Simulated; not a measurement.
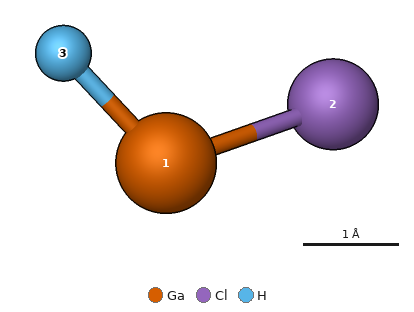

Fig. 1: The structure as given in the input (ball-and-stick view, seen at a tilt; atoms are numbered from 1 in the order of the input). Sticks mark near contacts. Bond lengths as drawn: Cl–Ga 2.18 Å and Ga–H 1.61 Å.

## Single-point calculation, with input and output: GaHCl

- system: GaHCl, multiplicity 2
- method: B3LYP/def2-TZVPP, UKS

The geometry was optimised with PBE0/def2-SVP.

Log
```
Functional definition: B3LYP
  name "B3LYP"
  parameter a0 = 0.2
  parameter ax = 0.72
  parameter ac = 0.81
  exchange = (1 - a0 - ax)*slater_x + ax*b88_x + a0*exact_x
  correlation = (1 - ac)*vwn_rpa_c + ac*lyp_c
775 factors; their error is unknown
mean field evaluation 1: about -64918.0285 eV, gradient 1.9e1 eV
mean field evaluation 2: about -64916.7063 eV, gradient 2.9e1 eV
mean field evaluation 4: about -64919.2984 eV, gradient 7.6e-1 eV
mean field evaluation 8: about -64919.4741 eV, gradient 3.6e-2 eV
mean field evaluation 16: about -64919.4741 eV, gradient 1.8e-5 eV
mean field -64919.47412989 eV, -2385.7466702735 hartree, gradient 1.8e-5 eV, S^2 0.754220; 0 other end points of the search recorded, 0 dependent functions left out
reference -64919.47433413 eV, -2385.7466777790 hartree; 25, 24 occupied and 79, 80 virtual orbitals, 775 factors
Total energy: -64919.47433413 eV, -2385.7466777790 hartree
```

The run was set up as follows.

Input
```yaml
basis:
  gaussian: {orbitals: def2-TZVPP}
crystal:
  periodic: [false, false, false]
  atoms:
    - {symbol: Ga, position_ang: [-0.070778, 0.136982, -0.072648]}
    - {symbol: Cl, position_ang: [1.089908, -1.532001, 0.704918]}
    - {symbol: H, position_ang: [0.776170, 1.452519, -0.440370]}
magnetization: {spin_polarized: true, initial_magnetization: 1}
hamiltonian: {xc: {name: B3LYP}}
```

Launch command:
```bash
dft run molecule.yaml --threads 1 --pin off --max-ram 3480MiB --events-out events.jsonl --progress --plain --runs-dir runs
```

Results in brief

- outcome: converged
- total energy: −2385.746678 hartree
- basis functions: 104
- ⟨S²⟩: 0.754
- SCF solution under orbital rotations: stable
- hardware: 1 thread of Arm Neoverse V1, 24 GiB of memory available, shared host
- wall time: 3.6 s
- peak memory: 0.22 GiB
